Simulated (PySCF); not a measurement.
C₃H₂BrF, SMILES `FC1=CC1Br`.

PySCF calculation, PBE0/def2-SVPD, gas phase; geometry: GFN2-xTB. No frequency check shows the geometry to be a minimum.

Geometry (Å), atoms numbered from 1:

```
F1       2.5057   -0.9761    0.0674
C2       1.6883    0.0394   -0.0194
C3       1.3642    1.2587    0.2989
C4       0.4317    0.5125   -0.6179
Br5     -1.2942   -0.1425    0.0643
H6       1.5234    2.1582    0.8391
H7       0.3196    0.7506   -1.6670
```

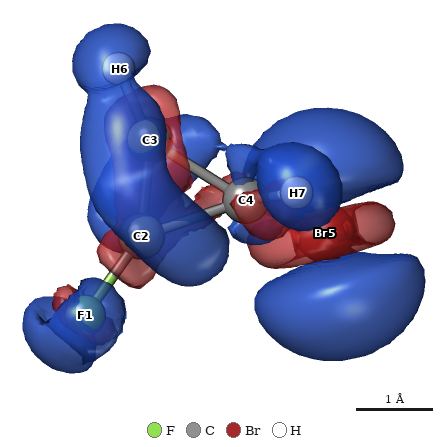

Fukui function f⁻ = ρ(N) − ρ(N−1) at fixed geometry, surfaces at ±0.02 e/Å³ (blue positive, red negative).

Q: Which atoms respond most to the removal of an electron?

A: f⁻ (Hirshfeld-condensed) is largest on Br5 (0.52); the vertical ionisation energy is 10.11 eV (the stability of the cation's solution wasn't checked). Condensed values hint at sites of electrophilic attack but needn't mark the atom that reacts. Orbital relaxation makes it negative in places (0.14 e in all).

```csv
atom,f⁻,charge
F1,+0.09,−0.05
C2,+0.10,+0.10
C3,+0.12,−0.04
C4,+0.05,−0.03
Br5,+0.52,−0.13
H6,+0.06,+0.09
H7,+0.06,+0.05
```

Cost of the run: 110 s on 1 thread of Arm Neoverse V1, on a shared host, peak memory 0.66 GiB.
